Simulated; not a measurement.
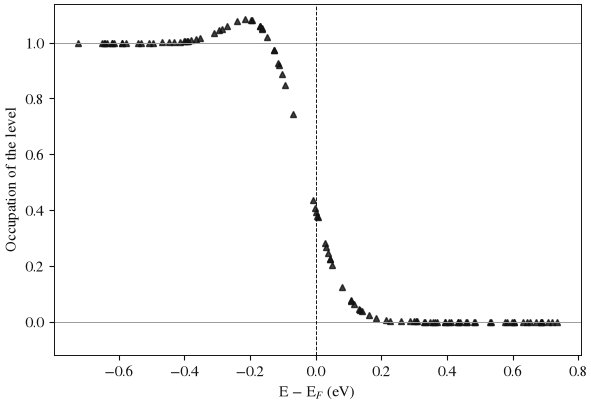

Occupations of the one-electron levels of the k mesh against their energy, from a run on BiPt, space group F-43m, 2 atoms in the cell, with the program.

Name the smearing function and its width.

Answer. cold (Marzari-Vanderbilt) smearing with a width of 0.15 eV. The occupations overshoot 1 below the Fermi level (up to 1.08) but never turn negative, and they are not symmetric about it.

The run behind this (2 atoms in its input) needed 7.2 s of wall time on 2 threads of Arm Neoverse V2, with a peak memory of 0.42 GiB. The host was shared, so the time is rough. The program was a development build.
